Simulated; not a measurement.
Sr$_{4}$Ti$_{3}$O$_{10}$ (slab)

Sr$_{4}$Ti$_{3}$O$_{10}$ (slab), 68 atoms, a = 7.81 Å, b = 7.81 Å, c = 23.71 Å, α = 90.00°, β = 90.00°, γ = 90.00°.

Computed without spin polarisation.

All numbers below come from DFT PBEsol, scalar-relativistic, plane waves, PAW.

Core electrons are frozen (PAW), and the valence fields are smoothed inside the atomic spheres.

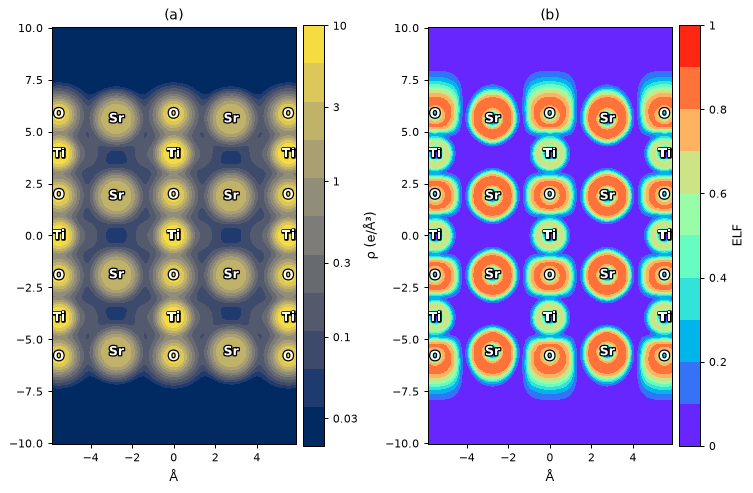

Figure 1. (a) valence charge density (pseudo); (b) ELF on the (110) plane of the calculation cell, a cut from vacuum to vacuum.

> What does the map show?

- The section cuts through O, Ti and Sr sites.
- Ti–O (1.90 Å): the density is about 0.86 e/Å³ at the midpoint; the ELF peaks at about 0.80 in the valence shell of O, 0.5 Å from its nucleus, and is about 0.25 at the midpoint; no localised pair shows between them.
- Ti–O (1.94 Å): ρ at the midpoint is about 0.73 e/Å³; the ELF peaks at about 0.85 in the valence shell of O, 0.6 Å from its nucleus, and is about 0.20 at the midpoint; no shared electron pair shows on this line.
- Ti–O (2.00 Å): the density is about 0.63 e/Å³ at the midpoint; the ELF peaks at about 0.85 in the valence shell of O, 0.6 Å from its nucleus, and is about 0.20 at the midpoint; no shared electron pair shows on this line.
- Sr–O (2.77 Å): the density is about 0.15 e/Å³ at the midpoint; the ELF is about 0.05 at the midpoint (a largely ionic contact).
- The density dies away to nearly zero in the vacuum.
- The features right at Ti and Sr lie inside the PAW spheres, where the map follows smoothed inner orbitals and isn't to be read closely.

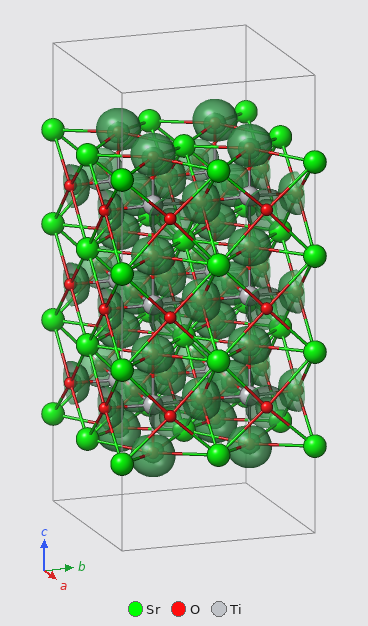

Figure 2. Isosurface of the electron localisation function at 0.75 (green), seen slightly off an axis. Only the valence region is drawn (cores and ρ < 0.01 e/Å³ removed). Sticks mark near contacts.

> Describe the localisation domains.

The surface consists of 40 regions wrapped around O (the valence shell of each), counted in one cell of 68 atoms. Counts are for one cell; the picture repeats the cell along the surface. Profiles from the grid: Sr–O (2.60 Å): the ELF is about 0.10 at the midpoint (a closed-shell, largely ionic contact).

> Metal or insulator at this level of theory?

It is gapped, with a Kohn–Sham gap of 1.8 eV on the k-point mesh, an upper bound to the gap of this method.

The PBEsol relaxation behind this (68 atoms in its input) needed 2.3 min of wall time on 8 threads of Intel Xeon 6975P-C (Granite Rapids), with a peak memory of 13 GiB. Command: `dft run input.yaml --threads 8 --pin off --max-ram 40960MiB --backend cpu --events-out ev --progress --plain --runs-dir out`. The host was shared, and the program was a development build.
